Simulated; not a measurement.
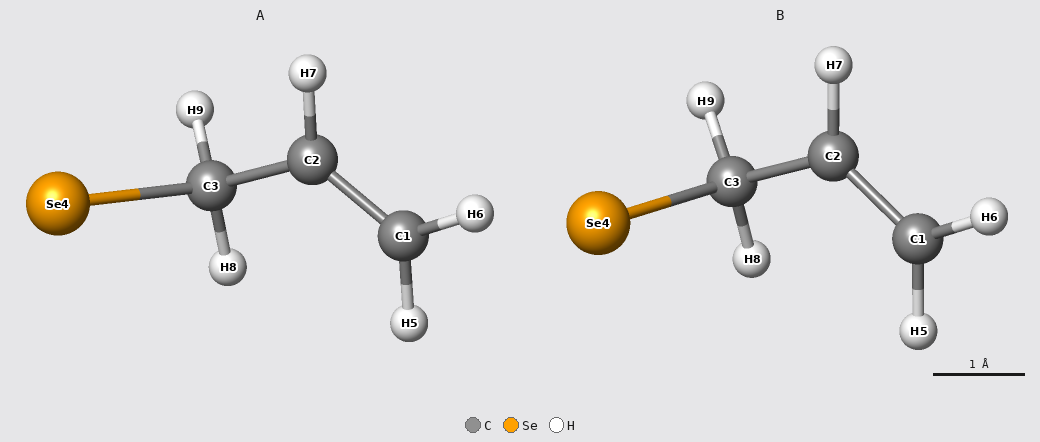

Two geometries of C3H5Se (multiplicity 2), drawn at one scale. One is the start of a relaxation, the other its converged end. The picture is a ball-and-stick view, seen at a tilt.

Method: UKS PBE0-D4/def2-TZVP. (force threshold 0.005 eV/Å; at most 150 steps)

**Which of the two is the end point?**

Structure A is the relaxed one. The start comes from PBE-D4/def2-SVP. After 13 accepted moves (15 points after the start) the energy has fallen by 5.40 kJ/mol. The largest force component goes from 0.65 to 0.0023 eV/Å. The line search rejected the trial steps at points 9, 11 of the run, counted from 0. The atom that moves furthest after the best rigid fit is Se4 (0.36 Å). Largest moves by element: Se 0.36 Å, H 0.20 Å, C 0.10 Å. Some distances before and after: C1–C2 1.353 → 1.327 Å, C3–Se4 1.975 → 1.953 Å, C1–H6 1.101 → 1.083 Å, C3–H8 1.107 → 1.090 Å. Among the angles between lasting bonds that change: C2–C3–Se4 101.4° → 110.7°, Se4–C3–H9 108.7° → 103.9°.

Run time: a run of the PBE0-D4/def2-TZVP relaxation behind this (9 atoms in its input) took 2.4 min of wall time on 4 threads of Arm Neoverse V1. Command: `dft run in.yaml --threads 4 --pin off --events-out ev --progress --plain --max-ram 10444MiB`. The host was shared with other jobs. The program was a development build.
